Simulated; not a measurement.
# The potential step between two gates: 2H-WSeTe bilayer, 2H (AA')

Two oppositely charged gates put a neutral stack in a displacement field D. The voltage between them is D/ε₀ times an electrical distance, shorter than the real one because the stack screens.

**Method.** Plane waves with PAW datasets (the program's set soft_2), PBE-D3(BJ); isolated slab, charged sheets 5 Å from the outer atoms behind model barriers, atoms held. Voltages count from the uncharged case.

```
  run  D/ε₀ (V/nm)  step in an electron's potential, upper less lower gate (eV)
run 1       −1.810                                                       −1.504
run 2        0.000                                                        0.000
run 3        0.905                                                        0.751
run 4        1.810                                                        1.502
run 5        2.714                                                        2.251
run 6        3.619                                                            ?
```

Q: Estimate the withheld value from the rows shown.

A least-squares line through the 5 rows shown has slope 0.8301 and intercept −0.0008; no row lies more than 0.001 eV off it. The size of the slope, 0.830 nm, is the electrical distance; the sheets are 2.015 nm apart, and screening reaches beyond the outer atoms. At 3.619 it gives 0.8301 × 3.619 + (−0.0008) = 3.003 eV, beyond the rows fitted. Rounding and scatter of the rows alone allow about ±0.001 eV there.

The run itself gives 3.000 eV: a miss of −0.003 eV, or 0.1 % of the value. Screening stays linear to within 1 % over this range.

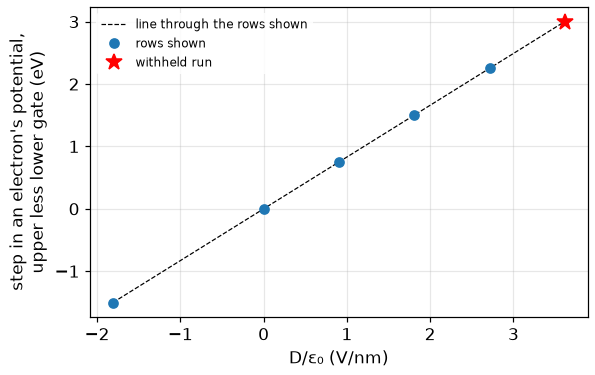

The fit and the withheld run.

**Limits.** The gates are model sheets, not atoms. Spin-orbit coupling is left out, which changes the bands of elements this heavy.

Measured cost of this study's runs, whether or not they are used above (PBE-D3(BJ), TeWSe, 6 atoms, cutoff 420 eV), all on 4 threads of Intel Xeon Platinum 8375C at 2.90GHz (Ice Lake), shared host:

| run | k-mesh | runs | wall time |
| --- | --- | --- | --- |
| cell relaxation | 12×12×1 | 1 | 2 min |
| SCF, bands and DOS | 24×24×1 | 3 | 77 to 81 s each |
| SCF and bands | 24×24×1 | 3 | 76 to 86 s each |

[Logs are printed without paths, hosts, clocks, repeated set-up lines and the standing remarks that a program may print on its own settings, such as how far it seeks lower states.]
